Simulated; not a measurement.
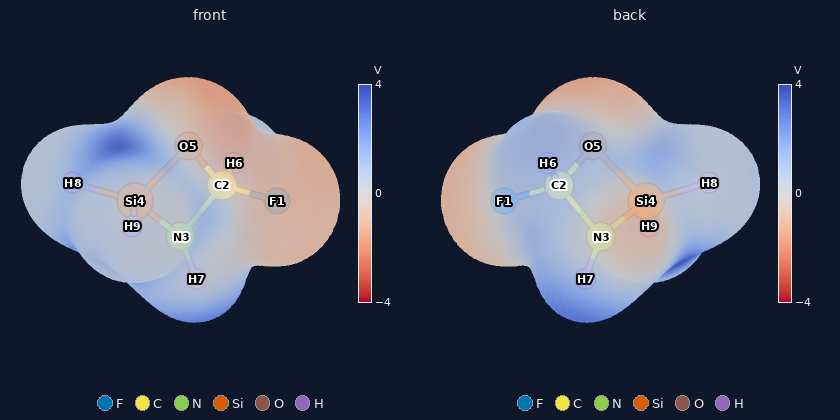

*CH4FNOSi (SMILES FC1N[SiH2]O1). The molecular electrostatic potential painted on the density surface at 0.004 e/bohr³, seen from the front and from behind; red is negative and blue positive.*

Geometry: PBE0-D4/def2-TZVP.

Computed with an electronic-structure code, RKS PBE0-D4/def2-TZVPP.

```yaml
atoms:
  - { symbol: F, position_ang: [-0.1207, 2.0176, 0.4071] }
  - { symbol: C, position_ang: [0.1302, 0.9575, -0.4294] }
  - { symbol: N, position_ang: [0.9181, -0.0589, 0.2028] }
  - { symbol: Si, position_ang: [-0.4660, -1.0795, 0.1827] }
  - { symbol: O, position_ang: [-1.0503, 0.2418, -0.6758] }
  - { symbol: H, position_ang: [0.5406, 1.3903, -1.3470] }
  - { symbol: H, position_ang: [1.6760, 0.1860, 0.8134] }
  - { symbol: H, position_ang: [-0.3734, -2.3158, -0.6269] }
  - { symbol: H, position_ang: [-1.1660, -1.3852, 1.4560] }
```

> Describe the electrostatic potential map.

The most negative region (about −1.5 V) lies over O5, the most positive (about +3.5 V) over Si4. O5 is a likely acceptor of a hydrogen bond.

Cost: the PBE0-D4/def2-TZVPP single point behind this (9 atoms in its input) took 8 s of wall time on 2 threads of Arm Neoverse N1. Command: `dft run in.yaml --threads 2 --pin off --events-out ev --progress --plain --max-ram 4352MiB`. The host was shared with other jobs. The program was a development build.
